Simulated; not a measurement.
# Ionisation energy of six layers of 2H-ZrCl₂

Six layers of 2H-ZrCl₂ between vacuum on both sides (PBE-D3(BJ), 18 × 18 k-points in the plane). The curve is the electrostatic potential energy of an electron, averaged over planes parallel to the surface; zero is the valence edge.

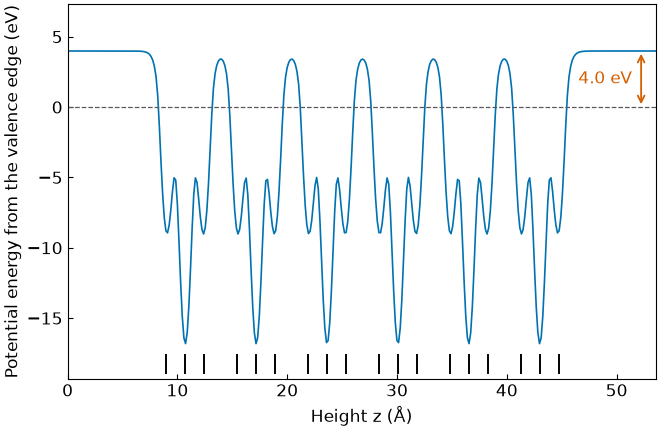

Away from the layers the potential is flat, and its height above the valence edge is the ionisation energy: 4.0 eV on both faces. The ticks at the foot mark the 18 atomic layers, 35.7 Å from the first to the last. Near the atoms the curve depends on how their cores are smoothed; only its flat parts count here. PBE puts the valence edge too high as a rule, so measured ionisation energies tend to be larger. The sheet is a model: the run doesn't tell whether it can be made.

Unless a measurement is named, the values are calculated.

Measured cost: 3.9 min on 4 threads of Arm Neoverse N1, shared host (SCF, bands and DOS, PBE-D3(BJ), ZrCl2, 18 atoms, k-mesh 18×18×1, cutoff 420 eV).
